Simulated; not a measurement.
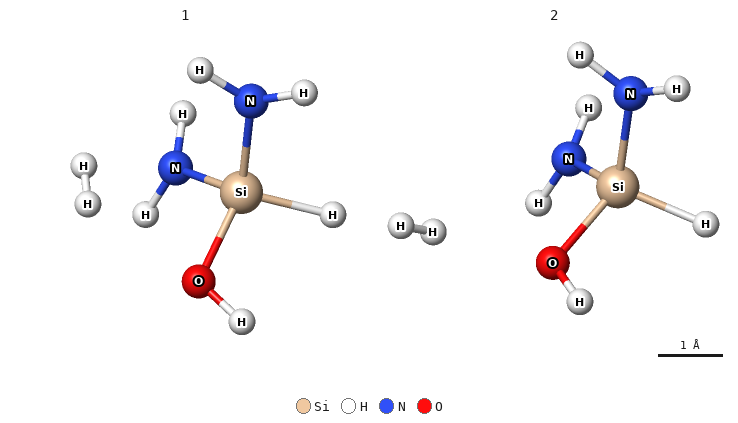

Two geometries of SiN₂H₈O, drawn at one scale. One is the start of a relaxation, the other its converged end. The picture is a ball-and-stick view, seen from a free direction.

The calculation used an electronic-structure code, RKS PBE0-D4/6-31G*. Settings: no spin polarisation; force threshold 0.03 eV/Å; at most 50 steps.

Q: Which one is relaxed?

A: Structure 2 is the relaxed one. The run was meant to prepare an end point of a later path (reaction) calculation, from a guessed geometry; whether the relaxed structure still is that end point isn't judged here. Over 21 accepted moves (22 points after the start) the energy falls by 5.15 kcal/mol. Largest force component: 1.2 eV/Å at the start, 0.028 eV/Å at the end. The line search rejected the trial step at point 5 of the run, counted from 0. The forces were under the threshold at step 15 (counted from 0), but the run went on from there. The largest move after the best rigid fit is that of an H atom, 1.98 Å. Largest moves by element: H 1.98 Å, N 0.53 Å, O 0.45 Å, Si 0.24 Å. Near-neighbour distances that change, for instance: H–H 0.709 → 0.747 Å, O–Si 1.675 → 1.670 Å. Cost: 93 s on 1 thread of Arm Neoverse V1, with other jobs on the host, peak memory 0.16 GiB.

Limits of the set-up: the start holds two separate molecules, 2.2 Å apart at their closest, whose relative position is a soft coordinate.
